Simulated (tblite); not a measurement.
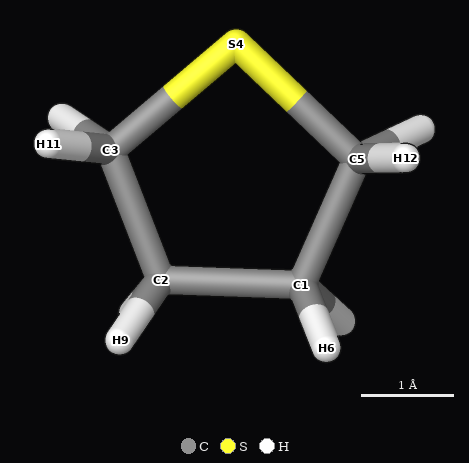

Fig. 1: The starting structure (stick view, seen at a tilt; atoms are numbered from 1 in the order of the input).

**Saddle-point search, with input and output: C$_{4}$H$_{8}$S**

System: C$_{4}$H$_{8}$S.
Method: GFN2-xTB saddle search (eigenvector following) and harmonic vibrations, gas phase (tblite 0.8.0).

**What the program printed**
```
step      E/eV     max force
  0    -432.19297   0.0558
  1    -432.19412   0.0040
  2    -432.19434   0.0091
  3    -432.19522   0.0197
  4    -432.19870   0.0502
  5    -432.19784   0.0323
  6    -432.20186   0.0457
  7    -432.20723   0.0628
  8    -432.21395   0.0728
  9    -432.22199   0.0805
 10    -432.22856   0.0865
 11    -432.23635   0.0814
 12    -432.25058   0.0823
 13    -432.26690   0.0849
 14    -432.28336   0.0926
 15    -432.29794   0.0973
 16    -432.30907   0.0756
 17    -432.32384   0.1079
 18    -432.33485   0.1644
 19    -432.34332   0.1902
 20    -432.34911   0.1940
 21    -432.35295   0.1207
 22    -432.35114   0.1233
 23    -432.35138   0.0605
 24    -432.34948   0.1301
 25    -432.35124   0.0451
 26    -432.35119   0.0100
 27    -432.35120   0.0058
 28    -432.35120   0.0000
lowest wavenumbers (cm-1): -65.7 201.5 440.6 566.7 714.4 721.0
```

**Trajectory as extended XYZ (Å, eV, eV/Å), 12 frames, from step=0 to step=28**
```
13
Properties=species:S:1:pos:R:3:forces:R:3 step=0 energy=-432.19297
C     0.4595   -0.9613   -0.1484    0.0010   0.0050  -0.0130
C    -0.9751   -0.4037   -0.2081    0.0020  -0.0020   0.0300
C    -1.0295    1.0921    0.1054   -0.0070   0.0030  -0.0080
S     0.6502    1.7203    0.4374   -0.0020  -0.0070  -0.0010
C     1.4860    0.1157    0.2062    0.0090  -0.0050   0.0080
H     0.5102   -1.7576    0.5960   -0.0030   0.0200  -0.0190
H     0.7190   -1.4005   -1.1112    0.0170  -0.0040  -0.0260
H    -1.3980   -0.5751   -1.1993    0.0320  -0.0010   0.0200
H    -1.5976   -0.9390    0.5080   -0.0390  -0.0110   0.0130
H    -1.4317    1.6618   -0.7310    0.0200   0.0370  -0.0060
H    -1.6287    1.3082    0.9895   -0.0070  -0.0350  -0.0010
H     2.0068   -0.1202    1.1331    0.0020   0.0420   0.0300
H     2.2291    0.2592   -0.5776   -0.0250  -0.0420  -0.0270
13
Properties=species:S:1:pos:R:3:forces:R:3 step=2 energy=-432.19434
C     0.4596   -0.9611   -0.1489    0.0000   0.0000   0.0000
C    -0.9752   -0.4040   -0.2069    0.0000   0.0000  -0.0010
C    -1.0298    1.0919    0.1067    0.0010   0.0010   0.0010
S     0.6523    1.7238    0.4193    0.0000  -0.0010  -0.0090
C     1.4858    0.1152    0.2082    0.0000   0.0010   0.0010
H     0.5110   -1.7602    0.5913    0.0000   0.0000  -0.0010
H     0.7205   -1.3952   -1.1145    0.0000   0.0010  -0.0010
H    -1.3918   -0.5748   -1.2000    0.0010   0.0010  -0.0010
H    -1.6035   -0.9393    0.5056    0.0000   0.0000  -0.0010
H    -1.4368    1.6671   -0.7241   -0.0040   0.0000   0.0030
H    -1.6227    1.2999    0.9967    0.0050  -0.0010   0.0030
H     1.9998   -0.1065    1.1429   -0.0050   0.0020   0.0020
H     2.2309    0.2431   -0.5762    0.0020  -0.0030   0.0040
13
Properties=species:S:1:pos:R:3:forces:R:3 step=5 energy=-432.19784
C     0.4601   -0.9603   -0.1534    0.0000   0.0000  -0.0020
C    -0.9748   -0.4033   -0.2108    0.0000   0.0000  -0.0020
C    -1.0294    1.0908    0.1105    0.0000  -0.0020   0.0020
S     0.6591    1.7345    0.3555    0.0040   0.0080  -0.0310
C     1.4844    0.1147    0.2123   -0.0010  -0.0010   0.0030
H     0.5121   -1.7640    0.5819    0.0000  -0.0020  -0.0040
H     0.7219   -1.3880   -1.1216    0.0010   0.0030  -0.0030
H    -1.3886   -0.5696   -1.2058    0.0020   0.0030  -0.0030
H    -1.6055   -0.9414    0.4977   -0.0010  -0.0010  -0.0040
H    -1.4699    1.6659   -0.7029   -0.0160   0.0000   0.0090
H    -1.5914    1.2914    1.0221    0.0140  -0.0040   0.0130
H     1.9685   -0.0912    1.1664   -0.0150   0.0070   0.0120
H     2.2534    0.2205   -0.5518    0.0110  -0.0110   0.0110
13
Properties=species:S:1:pos:R:3:forces:R:3 step=7 energy=-432.20723
C     0.4606   -0.9597   -0.1583    0.0020   0.0020  -0.0030
C    -0.9744   -0.4026   -0.2164    0.0000   0.0030  -0.0030
C    -1.0280    1.0892    0.1157    0.0030   0.0140   0.0060
S     0.6665    1.7455    0.2766   -0.0080  -0.0250  -0.0570
C     1.4820    0.1147    0.2169    0.0070   0.0120   0.0060
H     0.5131   -1.7679    0.5721    0.0010  -0.0030  -0.0080
H     0.7239   -1.3808   -1.1289    0.0020   0.0060  -0.0050
H    -1.3835   -0.5623   -1.2143    0.0030   0.0060  -0.0050
H    -1.6089   -0.9441    0.4861   -0.0020  -0.0010  -0.0080
H    -1.5094    1.6647   -0.6745   -0.0180  -0.0090   0.0340
H    -1.5506    1.2803    1.0533    0.0410  -0.0090   0.0050
H     1.9296   -0.0708    1.1936   -0.0360   0.0210   0.0020
H     2.2791    0.1938   -0.5218    0.0050  -0.0180   0.0350
13
Properties=species:S:1:pos:R:3:forces:R:3 step=10 energy=-432.22856
C     0.4587   -0.9630   -0.1487   -0.0140  -0.0050  -0.0060
C    -0.9724   -0.3987   -0.2397   -0.0170  -0.0010  -0.0100
C    -1.0247    1.0836    0.1324   -0.0160   0.0070   0.0080
S     0.6707    1.7519    0.1745   -0.0280   0.0120  -0.0810
C     1.4776    0.1189    0.2119   -0.0190  -0.0030   0.0010
H     0.5013   -1.7530    0.6022   -0.0050   0.0060  -0.0060
H     0.7306   -1.4083   -1.1063   -0.0010   0.0010   0.0070
H    -1.3479   -0.5283   -1.2559    0.0230   0.0200   0.0140
H    -1.6346   -0.9544    0.4269    0.0100   0.0130  -0.0410
H    -1.5684    1.6700   -0.6087   -0.0150  -0.0240   0.0670
H    -1.4812    1.2467    1.1100    0.0700  -0.0240  -0.0060
H     1.8955   -0.0308    1.2066   -0.0270   0.0210   0.0420
H     2.2947    0.1653   -0.5053    0.0410  -0.0240   0.0100
13
Properties=species:S:1:pos:R:3:forces:R:3 step=12 energy=-432.25058
C     0.4527   -0.9677   -0.1228   -0.0100  -0.0180  -0.0020
C    -0.9685   -0.3912   -0.2714   -0.0150  -0.0110  -0.0200
C    -1.0248    1.0751    0.1530   -0.0140   0.0000   0.0100
S     0.6648    1.7556    0.1292   -0.0180  -0.0070  -0.0800
C     1.4769    0.1245    0.1954   -0.0070  -0.0050  -0.0040
H     0.4735   -1.7156    0.6720   -0.0130   0.0350  -0.0110
H     0.7348   -1.4688   -1.0504   -0.0070   0.0010   0.0440
H    -1.2889   -0.4781   -1.3112    0.0400   0.0300   0.0200
H    -1.6701   -0.9649    0.3384    0.0140   0.0180  -0.0670
H    -1.6103    1.6763   -0.5426   -0.0220  -0.0210   0.0750
H    -1.4344    1.2007    1.1566    0.0750  -0.0310   0.0020
H     1.9096   -0.0024    1.1881   -0.0360   0.0330   0.0080
H     2.2846    0.1565   -0.5342    0.0130  -0.0250   0.0220
13
Properties=species:S:1:pos:R:3:forces:R:3 step=15 energy=-432.29794
C     0.4390   -0.9722   -0.0721   -0.0010  -0.0370   0.0040
C    -0.9578   -0.3777   -0.3237   -0.0080  -0.0270  -0.0320
C    -1.0277    1.0575    0.1849   -0.0070  -0.0340   0.0080
S     0.6492    1.7577    0.1075    0.0210   0.0140  -0.0680
C     1.4761    0.1315    0.1615    0.0040  -0.0270  -0.0090
H     0.4163   -1.6330    0.7980   -0.0210   0.0800  -0.0270
H     0.7346   -1.5745   -0.9347   -0.0190   0.0090   0.0950
H    -1.1775   -0.3931   -1.3934    0.0600   0.0370   0.0320
H    -1.7183   -0.9776    0.1825    0.0230   0.0230  -0.0910
H    -1.6586    1.6816   -0.4451   -0.0490   0.0020   0.0510
H    -1.3822    1.1185    1.2137    0.0490  -0.0400   0.0450
H     1.9628    0.0284    1.1323   -0.0290   0.0270  -0.0270
H     2.2440    0.1529   -0.6113   -0.0220  -0.0250   0.0190
13
Properties=species:S:1:pos:R:3:forces:R:3 step=17 energy=-432.32384
C     0.4363   -0.9727   -0.0838    0.0020   0.0000   0.0120
C    -0.9600   -0.3771   -0.3312    0.0010   0.0040  -0.0120
C    -1.0168    1.0519    0.1912   -0.0030   0.0380   0.0240
S     0.6479    1.7582   -0.0269   -0.0330  -0.0980  -0.0300
C     1.4652    0.1350    0.1681    0.0380   0.0340  -0.0060
H     0.4148   -1.6415    0.7778   -0.0170   0.0290   0.0170
H     0.7351   -1.5628   -0.9510   -0.0020  -0.0160   0.0360
H    -1.1734   -0.3763   -1.4007    0.0360   0.0330  -0.0140
H    -1.7243   -0.9784    0.1640   -0.0080   0.0000  -0.0570
H    -1.7055    1.6717   -0.3833    0.0070  -0.0330   0.0920
H    -1.2869    1.1001    1.2489    0.0850  -0.0290  -0.0460
H     1.8818    0.0772    1.1767   -0.0570   0.0480  -0.0780
H     2.2859    0.1148   -0.5499   -0.0500  -0.0110   0.0610
13
Properties=species:S:1:pos:R:3:forces:R:3 step=20 energy=-432.34911
C     0.4376   -0.9766   -0.1250    0.0220  -0.0090   0.0180
C    -0.9708   -0.3853   -0.3239    0.0130   0.0010   0.0010
C    -0.9830    1.0493    0.1846   -0.0120   0.0320   0.0300
S     0.6473    1.7314   -0.2444   -0.0010  -0.1160   0.0290
C     1.4348    0.1441    0.1927    0.1050   0.0220   0.0110
H     0.4406   -1.7008    0.6922   -0.0040   0.0350  -0.0190
H     0.7441   -1.5003   -1.0320   -0.0090   0.0160   0.0440
H    -1.2204   -0.3863   -1.3858    0.0150   0.0150   0.0010
H    -1.7238   -0.9754    0.2006    0.0040   0.0000  -0.0220
H    -1.7447    1.6583   -0.2991    0.0190  -0.0150   0.0510
H    -1.1071    1.1038    1.2694    0.0390  -0.0160  -0.0680
H     1.6888    0.1725    1.2589   -0.0700   0.0260  -0.1790
H     2.3566    0.0653   -0.3882   -0.1220   0.0100   0.1030
13
Properties=species:S:1:pos:R:3:forces:R:3 step=22 energy=-432.35114
C     0.4457   -0.9775   -0.1668    0.0140  -0.0480   0.0030
C    -0.9781   -0.3964   -0.2983   -0.0060  -0.0270  -0.0180
C    -0.9580    1.0556    0.1659    0.0040  -0.0250  -0.0070
S     0.6606    1.7025   -0.3460    0.0160  -0.0410   0.0250
C     1.4139    0.1445    0.2173    0.0670  -0.0160   0.0200
H     0.4826   -1.7645    0.5918   -0.0070   0.0720  -0.0660
H     0.7518   -1.4179   -1.1193   -0.0270   0.0420   0.0910
H    -1.2918   -0.4303   -1.3444    0.0220   0.0030   0.0660
H    -1.7001   -0.9688    0.2889    0.0480   0.0310  -0.0370
H    -1.7379    1.6585   -0.2909   -0.0130   0.0070  -0.0020
H    -1.0233    1.1377    1.2522    0.0030  -0.0040  -0.0040
H     1.5420    0.2142    1.3025   -0.0170  -0.0050  -0.1220
H     2.3926    0.0424   -0.2527   -0.1030   0.0110   0.0520
13
Properties=species:S:1:pos:R:3:forces:R:3 step=25 energy=-432.35124
C     0.4515   -0.9742   -0.1893   -0.0060   0.0000   0.0000
C    -0.9783   -0.4024   -0.2761   -0.0050  -0.0010  -0.0030
C    -0.9526    1.0624    0.1496   -0.0030  -0.0040  -0.0020
S     0.6760    1.6942   -0.3489   -0.0010   0.0190  -0.0130
C     1.4097    0.1376    0.2333   -0.0250  -0.0050  -0.0180
H     0.5063   -1.7954    0.5258    0.0000  -0.0060   0.0060
H     0.7508   -1.3596   -1.1639    0.0010  -0.0010  -0.0040
H    -1.3366   -0.4697   -1.3036    0.0000   0.0000   0.0000
H    -1.6687   -0.9605    0.3573    0.0010   0.0030  -0.0030
H    -1.7232    1.6589   -0.3315   -0.0020   0.0000   0.0000
H    -1.0328    1.1719    1.2321   -0.0030  -0.0020   0.0110
H     1.4992    0.2021    1.3176    0.0020   0.0030   0.0450
H     2.3986    0.0346   -0.2024    0.0400  -0.0070  -0.0190
13
Properties=species:S:1:pos:R:3:forces:R:3 step=28 energy=-432.35120
C     0.4544   -0.9722   -0.2021    0.0000   0.0000   0.0000
C    -0.9789   -0.4056   -0.2638    0.0000   0.0000   0.0000
C    -0.9498    1.0661    0.1405    0.0000   0.0000   0.0000
S     0.6838    1.6907   -0.3530    0.0000   0.0000   0.0000
C     1.4077    0.1340    0.2426    0.0000   0.0000   0.0000
H     0.5191   -1.8137    0.4886    0.0000   0.0000   0.0000
H     0.7499   -1.3264   -1.1899    0.0000   0.0000   0.0000
H    -1.3622   -0.4919   -1.2808    0.0000   0.0000   0.0000
H    -1.6518   -0.9553    0.3953    0.0000   0.0000   0.0000
H    -1.7156    1.6582   -0.3536    0.0000   0.0000   0.0000
H    -1.0379    1.1906    1.2211    0.0000   0.0000   0.0000
H     1.4757    0.1966    1.3300    0.0000   0.0000   0.0000
H     2.4056    0.0289   -0.1749    0.0000   0.0000   0.0000
```

The run was set up as follows.

**The input**
```
{"job": {"xc": "GFN2-xTB", "basis": "xTB", "kind": "saddle"}, "charge": 0, "multiplicity": 1}
C      0.459505    -0.961259    -0.148391
C     -0.975090    -0.403690    -0.208091
C     -1.029543     1.092137     0.105444
S      0.650161     1.720328     0.437385
C      1.485964     0.115709     0.206166
H      0.510224    -1.757602     0.595961
H      0.718980    -1.400471    -1.111208
H     -1.398021    -0.575098    -1.199252
H     -1.597632    -0.939049     0.508034
H     -1.431735     1.661827    -0.731037
H     -1.628676     1.308192     0.989493
H      2.006813    -0.120199     1.133114
H      2.229052     0.259175    -0.577616
```

The first line tells a small driver script what to run in tblite; the rest is the geometry in Å.

Run as:
```bash
OMP_NUM_THREADS=1 python <driver script> task.json out
```

**Summary**

| quantity | value |
| --- | --- |
| outcome | converged |
| total energy | −432.3512 eV |
| point group | Cs |
| hardware | 1 CPU thread, shared host |
| wall time | 2.3 s |
| peak memory | 0.19 GiB |

Hardware: one thread of Intel Xeon Platinum 8488C. The machine was shared with other jobs.
